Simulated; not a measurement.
## GaN: single-point calculation

The run: single-point calculation of GaN (Fm-3m, 2 atoms in the cell). Method and program: DFT, PBE, PAW with the program's default frozen-core files, scalar-relativistic, no spin polarisation.

It belongs to a series of runs on one base structure; here: volume scaled by 1, to set the pressure.

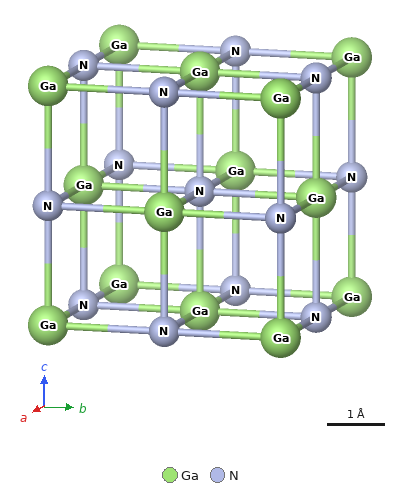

Figure 1. The structure as given in the input (ball-and-stick view of the cell 4 times as large as that of the calculation, set on its symmetry axes, seen slightly off an axis). Near neighbours in the crystal (not all of them lie inside the picture): Ga has 6 N at 2.13 Å; N has 6 Ga at 2.13 Å.

Input file:
```yaml
crystal:
  lattice:
    - [0.0, 2.1341334891, 2.1341334891]
    - [2.1341334891, 0.0, 2.1341334891]
    - [2.1341334891, 2.1341334891, 0.0]
  atoms:
    - { symbol: Ga, position: [0.0, 0.0, 0.0] }
    - { symbol: "N", position: [0.5, 0.5, 0.5] }
kpoints:
  mp_grid: { grid: [15, 15, 15] }
scf:
  occupations: { method: fermi_dirac, width: 0.05 }
hamiltonian:
  xc: pbe
  pseudopotentials: { kind: paw }
output:
  forces: true
  stress: true
  eigenvalues: true
```

Hardware: 1 thread of Intel Xeon (Sapphire Rapids), 64 GiB of memory available, shared host.

Launch command:
```bash
dft run input.yaml --threads 1 --pin off --max-ram 3584MiB --backend cpu --events-out ev --progress --plain --runs-dir out
```

Output:
```
Engine: dft, x86_64-unknown-linux-gnu
Pseudopotentials: kind: paw
Pseudopotential: Ga, paw, valence charge 13, recommended cutoff 420 eV (normal), Ga.paw
Pseudopotential: N, paw, valence charge 5, recommended cutoff 420 eV (normal), N.paw
Functional definition: PBE
  parameter kappa = 0.804
  parameter beta = 0.06672455060314922
  exchange = pbe_x(kappa = kappa, mu = beta*pi^2/3)
  correlation = pbe_c(beta = beta)
Crystal: 2 atoms, lattice volume = 19.440 Å³
Basis set: ecut = 420 eV, 339 PW (Γ), exchange–correlation on 48×48×48 points (8 copies of the dense FFT grid, shifted against one another)
Bands: 13, of which v1, the nominal top of the filled ones, is band 9 counted from 1 (8 counted from 0)
Symmetry: 48 space group operations
Space group: Fm-3m (ITA 225), of the structure as read, at distance tolerance 2.7e-5 Å
k-points: 120 of 3375
Non-local potential: Ga, projectors of the file, l = 0: 2, l = 1: 2, l = 2: 3, l = 3: 1
Non-local potential: N, projectors of the file, l = 0: 2, l = 1: 2, l = 2: 1
PAW form: soft (Blöchl's): semilocal exchange-correlation on the pseudo side does not see the compensation charge
PAW one-centre angular grid: Ga, 590 points (default); XC on 64 Gauss nodes
PAW one-centre angular grid: N, 110 points (default); XC on 64 Gauss nodes
Initial density: superposition of atomic densities (neutral atoms: chi_scale 0, normalization atom), corrected by the library's trained network
Initial wavefunctions: pseudopotential atomic-orbital guess
Functional: x = pbe(κ = 0.804, μ = 0.2195149727645171), c = pbe(β = 0.06672455060314922)
SCF iter   1: F=—  HF=-4166.963039 eV  |F-HF|=—  |Δ(HF+E_count)|=         —  Δρ=2.38e-3  dr2=3.78e-4  ethr=1.77e-3  ⟨swp⟩=4.3  Hψ=7869  notcnv=0
preconditioner: auto → none  [insulator: Δε(μ)=0.506 eV  Ē_g=19.104 eV  σ=0.050 eV  W_gap=0.98  n_scr=8 (ndim 8)  ℏωp=35.7 eV  f_vac=0.000  D(μ)=0.00/eV (n_scr^D=0)  ε∞_Penn≈4.5]
SCF iter   2: F=—  HF=-4166.963040 eV  |F-HF|=—  |Δ(HF+E_count)|=   1.04e-6  Δρ=1.19e-3  dr2=8.40e-5  ethr=2.10e-6  ⟨swp⟩=2.1  Hψ=3460  notcnv=0
SCF iter   3: F=—  HF=-4166.963094 eV  |F-HF|=—  |Δ(HF+E_count)|=   5.34e-5  Δρ=9.85e-5  dr2=7.34e-7  ethr=4.67e-7  ⟨swp⟩=2.1  Hψ=2633  notcnv=0
SCF iter   4: F=—  HF=-4166.963093 eV  |F-HF|=—  |Δ(HF+E_count)|=   1.15e-7  Δρ=3.32e-5  dr2=1.17e-7  ethr=4.08e-9  ⟨swp⟩=2.0  Hψ=2602  notcnv=0
iter 5 did not close the SCF: its close was put off for the readings that it lacked (scf_convergence_deferred on its scf_iter line)
SCF iter   5: F=-4166.963093 eV  HF=-4166.963093 eV  |F-HF|=1.63e-9  |Δ(HF+E_count)|=   9.96e-8  Δρ=9.83e-6  dr2=7.31e-9  ethr=6.52e-10  ⟨swp⟩=2.0  Hψ=2572  notcnv=0
SCF iter   6: F=-4166.963093 eV  HF=-4166.963093 eV  |F-HF|=1.36e-10  |Δ(HF+E_count)|=   3.20e-9  Δρ=1.24e-6  dr2=1.36e-10  ethr=4.06e-11  ⟨swp⟩=1.1  Hψ=4699  notcnv=0
SCF 1 converged in 6 iterations: F = -4166.963093 eV  dr2 = 1.36e-10
  greatest PAW one-centre occupation: 0.997 electrons in one spin orbital (limit 2), on the Ga atom at site 0 (counted from 0), in its partial waves of l = 2
```

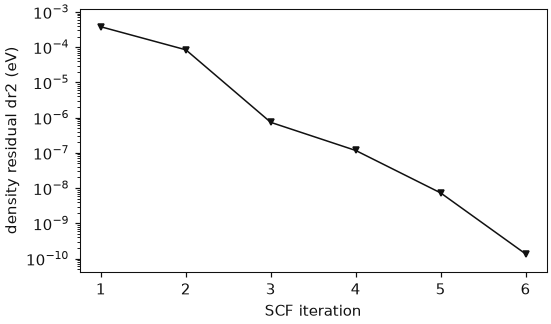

Figure 2. Convergence of the self-consistent field: density residual dr2 against the SCF iteration. The residual falls at every step.

```
SCF converged after 6 iterations
Free energy (F): -4166.963093 eV
Harris-Foulkes:  -4166.963093 eV  (|F-HF|=1.36e-10)
Internal energy: -4166.963045 eV  (E = F + TS)
E sigma→0 (E₀):  -4166.963069 eV
Entropy (-TS):   -0.000048 eV (-0.024 meV/atom)
Fermi energy:    12.969711 eV
--- Per-component energies (eV) ---
  E_band       = 38.987499
  E_kinetic    = 246.944546
  E_local      = -1691.373092  (includes V_loc(G=0)·N_el)
  E_nonlocal   = 477.010147
  E_hartree    = 791.828263
  E_xc         = -128.145585
  E_vxc        = -133.513036  (∫ρ·V_xc dr)
  E_paw        = -2123.892997  (= ΣΔE_a)
  E_vpaw       = -443.737446  (= ΣTr[D̂ρ^β])
  E_aug_tail   = -0.000169  (compensation charges beyond the density's cutoff)
  E_ewald      = -1739.334157
  E_smearing   = -0.000048  (= −TS)
  E_closure    = 0.000000  (closes the sum)
  Σ components = -4166.963093   (vs F -4166.963093, Δ=0.00e0)
--- Forces (eV/Å), atoms counted from 1 ---
  atom   1  Ga    -0.00000000     0.00000000    -0.00000000
  atom   2  N      0.00000000    -0.00000000    -0.00000000
  max |Σ_I F_I| component: 7.92e-30 eV/Å
--- Stress (GPa, compression-positive) ---
       -0.003105       0.000000       0.000000
        0.000000      -0.003105       0.000000
       -0.000000       0.000000      -0.003105
  P = ⅓ Tr σ = -0.0031 GPa (-0.031 kbar)
--- Band table (eV; the first three rows and the last of 120) ---
  k-point 0: bands = ["-4.3425", "-1.3960", "-1.3960", "-1.3960", "-1.3079", "-1.3079", "12.1828", "12.1828", "12.1828", "14.5645", "27.1198", "27.1198", "27.1198"]
  k-point 1: bands = ["-4.2585", "-1.3990", "-1.3912", "-1.3912", "-1.3140", "-1.3140", "11.5469", "12.1906", "12.1906", "15.1079", "25.6281", "26.7416", "26.7416"]
  k-point 2: bands = ["-4.0099", "-1.4073", "-1.3864", "-1.3864", "-1.3218", "-1.3218", "10.3221", "12.2164", "12.2164", "16.0431", "23.9775", "25.7297", "25.7297"]
  k-point 119: bands = ["-2.6613", "-1.4127", "-1.3685", "-1.3649", "-1.1424", "1.3131", "7.3228", "7.3287", "8.5906", "17.4878", "21.9637", "22.9819", "23.0119"]
```

Summary:

```csv
quantity,value
outcome,converged
space group (tolerance 0.01 Å),Fm-3m (225)
electrons treated,18
free energy,−4166.9631 eV
Fermi energy,12.970 eV
pressure,0.00 GPa
largest force (length of the vector),under 0.001 eV/Å
wall time,1.4 s
peak memory,0.36 GiB
```
